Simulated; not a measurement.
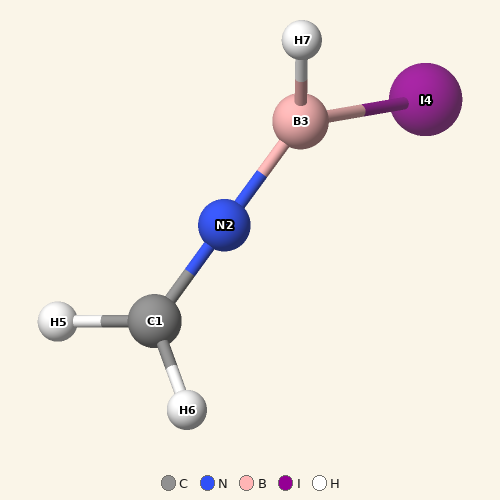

The system is CH₃BIN (SMILES C=NBI) with the probe HF; the picture shows it without the atoms that are moved over the map. The probe is moved over a plane parallel to the molecule's main plane, 3.63 Å above it. The first coordinate is: x of the probe's F atom; the second: y of the probe's F atom. Nothing is relaxed (molecule and probe rigid, the probe upright with F nearest the plane). Grid: 19 × 17 points. Points are written as (first, second). Energies are in kJ/mol, from molecule and probe far apart, each relaxed in its own basis (no counterpoise correction). Computed with RKS BHLYP-D4/def2-SVP.

Range: x of the probe's F atom from −3.6 to 3.6 Å; y of the probe's F atom from −3.2 to 3.2 Å.

Q: Predict the map.

A: The lowest grid point is at (−2.4 Å, 0.8 Å), −10.7 kJ/mol from molecule and probe far apart, each relaxed in its own basis (no counterpoise correction). It is the only kind of minimum in the scanned range. The highest grid point, (3.6 Å, −2.0 Å), lies 12.1 kJ/mol above the lowest. Fitted over the points near the minimum, the curvatures are about 0.028 and 0.038 eV/Å² along the soft and the stiff direction.

| y of the probe's F atom ↓, x of the probe's F atom → | −3.2 | −2.4 | −1.6 | −0.8 | 0.0 | 0.8 | 1.6 | 2.4 | 3.2 |
| --- | --- | --- | --- | --- | --- | --- | --- | --- | --- |
| 3.2 | −3.5 | −3.5 | −2.8 | −1.5 | −0.4 | 0.5 | 1.0 | 1.1 | 1.1 |
| 2.4 | −6.3 | −6.6 | −5.3 | −3.1 | −1.2 | 0.0 | 0.7 | 1.0 | 1.0 |
| 1.6 | −9.1 | −9.5 | −8.0 | −5.3 | −2.8 | −1.0 | 0.2 | 0.9 | 0.9 |
| 0.8 | −10.2 | −10.7 | −9.5 | −7.1 | −4.6 | −2.6 | −0.6 | 0.8 | 1.0 |
| 0.0 | −9.1 | −9.8 | −9.2 | −7.7 | −5.9 | −4.2 | −1.9 | 0.2 | 1.1 |
| −0.8 | −6.5 | −7.2 | −7.1 | −6.7 | −6.0 | −4.9 | −2.8 | −0.4 | 1.0 |
| −1.6 | −3.7 | −4.2 | −4.5 | −4.8 | −5.0 | −4.2 | −2.4 | −0.3 | 1.1 |
| −2.4 | −1.9 | −2.2 | −2.4 | −2.8 | −3.0 | −2.5 | −1.2 | 0.2 | 1.1 |
| −3.2 | −1.1 | −1.1 | −1.1 | −1.2 | −1.2 | −0.8 | −0.1 | 0.6 | 1.1 |

The table holds every second grid line.

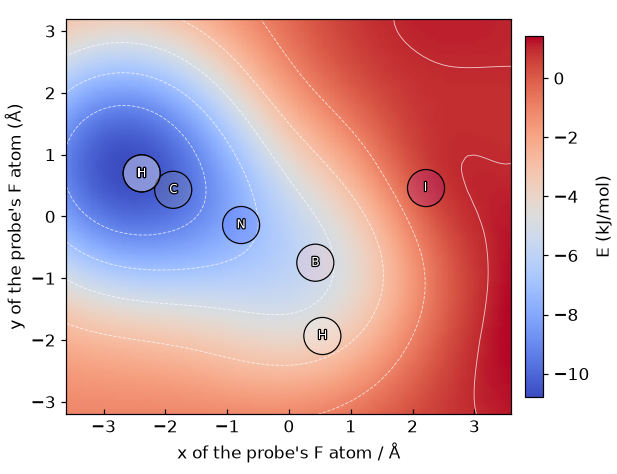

In the figure: a smooth colour map with a few white contour lines, labelled circles for the molecule's atoms, projected on the plane. Between grid points the surface is interpolated.

Time for the 323 points that were run: 48 min on 1 thread of Arm Neoverse N1 (shared host).
